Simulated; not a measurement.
## CH5N2Si: geometry relaxation (part 1 of 2)

The run: geometry relaxation of CH5N2Si, multiplicity 2. Method and program: UKS PBE/def2-SVP.

The input holds or restrains some coordinates. It belongs to a series of runs on one base structure; here: pulled along the bonds that form and break, towards end B. Figures and captions count atoms from 1; the log counts them from 0 in places.

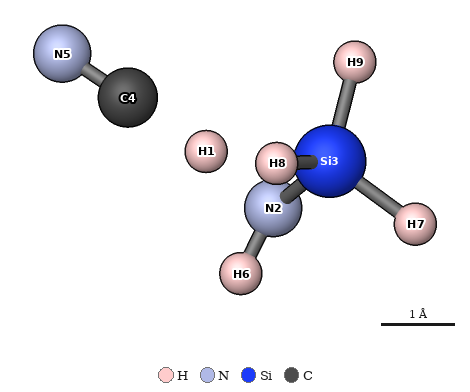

*The input geometry (ball-and-stick view, seen at a tilt; atoms are numbered from 1 in the order of the input).*

Bond lengths as drawn: C–N 1.14 Å, H–N 1.01 Å, H–Si 1.46 to 1.47 Å and N–Si 1.71 Å.

The input:
```yaml
crystal:
  periodic: [false, false, false]
  atoms:
    - { symbol: H, position_ang: [-0.2864, -0.005, 1.1446] }
    - { symbol: "N", position_ang: [0.0117, -0.8627, 0.1594] }
    - { symbol: Si, position_ang: [0.0971, -0.1982, -1.4106] }
    - { symbol: C, position_ang: [-0.4067, 0.9327, 2.165] }
    - { symbol: "N", position_ang: [-0.4604, 1.7249, 2.9808] }
    - { symbol: H, position_ang: [0.7957, -1.3886, 0.5206] }
    - { symbol: H, position_ang: [0.0201, -1.3999, -2.2589] }
    - { symbol: H, position_ang: [1.3121, 0.546, -1.765] }
    - { symbol: H, position_ang: [-1.0833, 0.6507, -1.5358] }
magnetization:
  spin_polarized: true
  initial_magnetization: 1
basis:
  gaussian: { orbitals: def2-SVP }
hamiltonian:
  xc: pbe
relax:
  f_tol: 0.15
  max_steps: 25
  restrain:
    - { distance: [0, 3], at: 1.07, k: 30.0 }
    - { distance: [1, 0], at: 2.32, k: 30.0 }
output:
  orbitals: {}
```

Launch command:
```bash
dft run input.yaml --threads 2 --pin off --max-ram 3072MiB --backend cpu --events-out ev --progress --plain --runs-dir out
```

What the program printed:
```
The last accepted step is kept in [file] (removed where the run ends without a failure and the disk answers)
Engine: dft, x86_64-unknown-linux-gnu
Functional definition: PBE
  parameter kappa = 0.804
  parameter beta = 0.06672455060314922
  exchange = pbe_x(kappa = kappa, mu = beta*pi^2/3)
  correlation = pbe_c(beta = beta)
988 factors; their error is unknown
mean field evaluation 1: about -11948.3750 eV, gradient 4.4e1 eV
mean field evaluation 2: about -11869.7859 eV, gradient 1.1e2 eV
mean field evaluation 4: about -11956.9000 eV, gradient 9.5e0 eV
mean field evaluation 8: about -11957.8650 eV, gradient 4.1e-1 eV
mean field evaluation 16: about -11957.8036 eV, gradient 1.1e-3 eV
mean field evaluation 32: about -11957.7601 eV, gradient 2.2e0 eV
mean field -11957.80355811 eV, -439.4411754703 hartree, gradient 4.9e-5 eV, S^2 0.753224; 3 other end points of the search recorded, 0 dependent functions left out
the calculation of the forces begins
reference -11957.80359021 eV, -439.4411766500 hartree; 20, 19 occupied and 65, 66 virtual orbitals, 988 factors
relax step   1: F+E_penalty+E_count = -11957.80355811 eV  Δ(F+E_penalty+E_count) = +0.000e0 eV  max|allowed force component| = 4.506e0 eV/Å  E_restraint = 15.95705698 eV  max|allowed force component, restraints' pulls added| = 2.937e1 eV/Å  Δτ_max = 0.0000 Å  (83 SCF iters, accepted)
  distance H 0 - C 3 = 1.3910 Å
  distance N 1 - H 0 = 1.3398 Å
these checks for a lower state are left out or cut short: starts, cluster_reference, orbital_swaps, neighbouring_geometries, increment
988 factors; their error is unknown
mean field -11958.06641121 eV, -439.4508351435 hartree, gradient 2.1e-5 eV, S^2 0.752974; 0 other end points of the search recorded, 0 dependent functions left out
[... from here on the field's lines of each further geometry are left out, up to the last ...]
relax step   2: F+E_penalty+E_count = -11958.06641121 eV  Δ(F+E_penalty+E_count) = -2.629e-1 eV  max|allowed force component| = 1.477e0 eV/Å  E_restraint = 6.63173852 eV  max|allowed force component, restraints' pulls added| = 1.768e1 eV/Å  Δτ_max = 0.1915 Å  (40 SCF iters, accepted)
relax step   3: F+E_penalty+E_count = -11957.82129802 eV  Δ(F+E_penalty+E_count) = +2.451e-1 eV  max|allowed force component| = 3.017e0 eV/Å  E_restraint = 1.10971634 eV  max|allowed force component, restraints' pulls added| = 5.664e0 eV/Å  Δτ_max = 0.1998 Å  (40 SCF iters, accepted)
relax step   4: F+E_penalty+E_count = -11958.15783327 eV  Δ(F+E_penalty+E_count) = -3.365e-1 eV  max|allowed force component| = 1.119e0 eV/Å  E_restraint = 0.00664341 eV  max|allowed force component, restraints' pulls added| = 7.157e-1 eV/Å  Δτ_max = 0.1976 Å  (35 SCF iters, accepted)
relax step   5: F+E_penalty+E_count = -11958.28955485 eV  Δ(F+E_penalty+E_count) = -1.317e-1 eV  max|allowed force component| = 8.406e-1 eV/Å  E_restraint = 0.01362593 eV  max|allowed force component, restraints' pulls added| = 9.069e-1 eV/Å  Δτ_max = 0.1945 Å  (38 SCF iters, accepted)
relax step   6: F+E_penalty+E_count = -11958.34251767 eV  Δ(F+E_penalty+E_count) = -5.296e-2 eV  max|allowed force component| = 8.832e-1 eV/Å  E_restraint = 0.01527867 eV  max|allowed force component, restraints' pulls added| = 8.666e-1 eV/Å  Δτ_max = 0.1911 Å  (39 SCF iters, accepted)
relax step   7: F+E_penalty+E_count = -11958.37133726 eV  Δ(F+E_penalty+E_count) = -2.882e-2 eV  max|allowed force component| = 4.974e-1 eV/Å  E_restraint = 0.00220103 eV  max|allowed force component, restraints' pulls added| = 3.381e-1 eV/Å  Δτ_max = 0.2000 Å  (39 SCF iters, accepted)
relax step   8: F+E_penalty+E_count = -11958.30936839 eV  Δ(F+E_penalty+E_count) = +6.197e-2 eV  max|allowed force component| = 8.989e-1 eV/Å  E_restraint = 0.00525955 eV  max|allowed force component, restraints' pulls added| = 8.989e-1 eV/Å  Δτ_max = 0.2000 Å  (39 SCF iters, rejected (line search))
relax step   9: F+E_penalty+E_count = -11958.40474584 eV  Δ(F+E_penalty+E_count) = -3.341e-2 eV  max|allowed force component| = 6.545e-1 eV/Å  E_restraint = 0.00526928 eV  max|allowed force component, restraints' pulls added| = 3.494e-1 eV/Å  Δτ_max = 0.0979 Å  (33 SCF iters, accepted)
relax step  10: F+E_penalty+E_count = -11958.41325065 eV  Δ(F+E_penalty+E_count) = -8.505e-3 eV  max|allowed force component| = 4.110e-1 eV/Å  E_restraint = 0.00460392 eV  max|allowed force component, restraints' pulls added| = 1.587e-1 eV/Å  Δτ_max = 0.1000 Å  (32 SCF iters, accepted)
relax step  11: F+E_penalty+E_count = -11958.41846907 eV  Δ(F+E_penalty+E_count) = -5.218e-3 eV  max|allowed force component| = 4.600e-1 eV/Å  E_restraint = 0.00384715 eV  max|allowed force component, restraints' pulls added| = 4.596e-2 eV/Å  Δτ_max = 0.0993 Å  (32 SCF iters, accepted)
relax step  12: F+E_penalty+E_count = -11958.39977858 eV  Δ(F+E_penalty+E_count) = +1.869e-2 eV  max|allowed force component| = 1.713e0 eV/Å  E_restraint = 0.01266297 eV  max|allowed force component, restraints' pulls added| = 1.713e0 eV/Å  Δτ_max = 0.1953 Å  (38 SCF iters, rejected (line search))
relax step  13: F+E_penalty+E_count = -11958.42164402 eV  Δ(F+E_penalty+E_count) = -3.175e-3 eV  max|allowed force component| = 5.966e-1 eV/Å  E_restraint = 0.00555487 eV  max|allowed force component, restraints' pulls added| = 3.378e-1 eV/Å  Δτ_max = 0.0955 Å  (33 SCF iters, accepted)
the calculation of the forces begins
reference -11958.42161376 eV, -439.4638885962 hartree; 20, 19 occupied and 65, 66 virtual orbitals, 988 factors
relax step  14: F+E_penalty+E_count = -11958.42157851 eV  Δ(F+E_penalty+E_count) = +6.551e-5 eV  max|allowed force component| = 4.197e-1 eV/Å  E_restraint = 0.00449485 eV  max|allowed force component, restraints' pulls added| = 1.235e-1 eV/Å  Δτ_max = 0.0541 Å  (31 SCF iters, accepted)
  distance H 0 - C 3 = 1.0866 Å
  distance N 1 - H 0 = 2.3151 Å
```

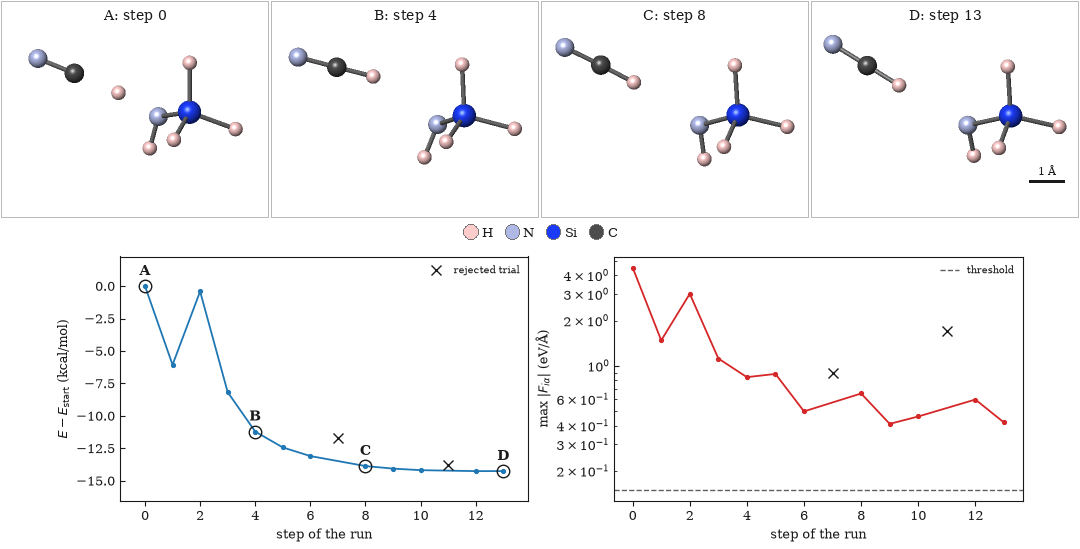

*Frames of the restrained relaxation (ball-and-stick view, seen at a tilt) above the curves, on which the letters mark them (the first geometry is step 0 here and step 1 in the log).*

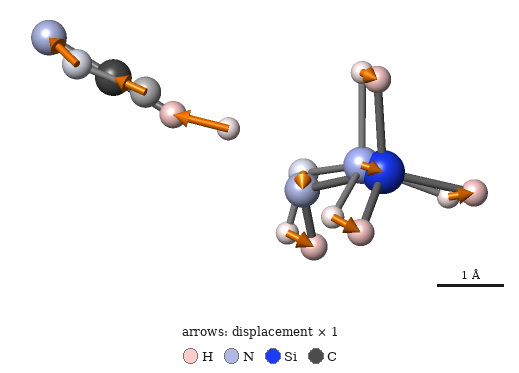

*Start (faint) and end (solid) with the displacements as orange arrows, at true length (ball-and-stick view, seen at a tilt). The two geometries are laid on each other by the best rigid fit.*

H1 moves most after the best rigid fit: 0.88 Å. Largest moves by element: H 0.88 Å, N 0.73 Å, C 0.58 Å, Si 0.34 Å. Distances before and after: H1–C4 1.391 → 1.087 Å, N2–Si3 1.707 → 1.777 Å, Si3–H9 1.459 → 1.498 Å, Si3–H7 1.473 → 1.509 Å. New bonds form: H1–C4 (1.39 → 1.09 Å). Among the angles that change: N2–Si3–H7 102.1° → 113.4°, N2–Si3–H8 117.4° → 106.4°, Si3–N2–H6 119.5° → 111.6°. The energy falls by 14.3 kcal/mol in 13 geometry steps. Largest force component: 4.5 eV/Å at the start, 0.42 eV/Å at the end. The line search rejected the trial steps at points 7, 11 (counted from 0) and went back. (Atoms are counted from 1 in the order of the input.)

```
988 factors; their error is unknown
mean field -11958.42157851 eV, -439.4638873010 hartree, gradient 1.9e-5 eV, S^2 0.753171; 1 other end points of the search recorded, 0 dependent functions left out
the calculation of the forces begins
reference -11958.42161376 eV, -439.4638885962 hartree; 20, 19 occupied and 65, 66 virtual orbitals, 988 factors
Total energy: -11958.42161376 eV, -439.4638885962 hartree
Atom 0 at    -0.263892     0.508542     1.851449 Å, force     0.122859    -0.332534    -0.419691 eV/Å
Atom 1 at     0.306096    -0.778799     0.013597 Å, force     0.009464     0.079673     0.122912 eV/Å
Atom 2 at     0.138400    -0.367477    -1.707103 Å, force    -0.015653    -0.011601     0.008650 eV/Å
Atom 3 at    -0.552232     1.138349     2.688664 Å, force    -0.127653     0.339114     0.414691 eV/Å
Atom 4 at    -0.858853     1.824289     3.584610 Å, force     0.039407    -0.108469    -0.123454 eV/Å
Atom 5 at     0.855250    -1.652032     0.147659 Å, force    -0.031806     0.032732    -0.001049 eV/Å
Atom 6 at    -0.136564    -1.563014    -2.585845 Å, force     0.002698     0.001727     0.001041 eV/Å
Atom 7 at     1.458705     0.236571    -2.133528 Å, force     0.002176    -0.003944     0.004292 eV/Å
Atom 8 at    -0.947009     0.653472    -1.859404 Å, force    -0.001492     0.003302    -0.007390 eV/Å
Dipole moment:     0.321256    -0.620504    -0.833936 e Å
```

Trajectory as extended XYZ (Å, eV, eV/Å), 14 frames, from step=1 to step=14:
```
9
Properties=species:S:1:pos:R:3:forces:R:3 step=1 energy=-11957.80356
H    -0.2864   -0.0050    1.1446   -0.3964   0.2654   0.6850
N     0.0117   -0.8627    0.1594   -0.6660   0.4911   1.8796
Si    0.0971   -0.1982   -1.4106   -0.1057   0.3347  -0.8277
C    -0.4067    0.9327    2.1650    0.5891  -4.0575  -4.5056
N    -0.4604    1.7249    2.9808   -0.2911   3.2910   3.4611
H     0.7957   -1.3886    0.5206    0.8159  -0.5932   0.2384
H     0.0201   -1.3999   -2.2589   -0.0394  -0.5135  -0.5480
H     1.3121    0.5460   -1.7650    0.6536   0.3305  -0.1506
H    -1.0833    0.6507   -1.5358   -0.5601   0.4515  -0.2323
9
Properties=species:S:1:pos:R:3:forces:R:3 step=2 energy=-11958.06641
H    -0.3332    0.1142    1.2870   -0.3523   0.5807   0.9565
N     0.0278   -0.9653    0.0733   -0.9180   0.0692   1.4770
Si    0.1000   -0.1947   -1.4348    0.0536   0.3043  -0.7312
C    -0.4041    0.9172    2.1460    0.1329  -0.4183  -0.6287
N    -0.4605    1.7314    2.9878   -0.0019  -0.1774  -0.1419
H     0.8185   -1.4034    0.5157    1.0532  -0.5972   0.2445
H     0.0200   -1.4055   -2.2691   -0.1028  -0.4904  -0.7663
H     1.3210    0.5507   -1.7673    0.6118   0.3521  -0.2032
H    -1.0895    0.6553   -1.5385   -0.4765   0.3771  -0.2068
9
Properties=species:S:1:pos:R:3:forces:R:3 step=3 energy=-11957.82130
H    -0.3748    0.2465    1.4309    0.0151  -3.0172  -2.9988
N     0.0422   -1.1208   -0.0472   -0.4107  -0.4021   1.8913
Si    0.1050   -0.1899   -1.4580    0.2537   0.1023  -0.5716
C    -0.4112    0.9330    2.1620   -0.1503   2.5183   2.5856
N    -0.4614    1.7378    2.9966   -0.0092   0.5241   0.5709
H     0.8477   -1.4154    0.5203    0.2988  -0.1123  -0.2103
H     0.0168   -1.4114   -2.2909   -0.1106  -0.2901  -0.9149
H     1.3332    0.5589   -1.7718    0.4860   0.4169  -0.2341
H    -1.0976    0.6611   -1.5417   -0.3729   0.2599  -0.1182
```

Cost: the PBE/def2-SVP relaxation behind this (9 atoms in its input) took 37 s of wall time on 2 threads of Intel Xeon Platinum 8259CL (Skylake/Cascade Lake), with a peak memory of 0.17 GiB. The host was shared, and the program was a development build.
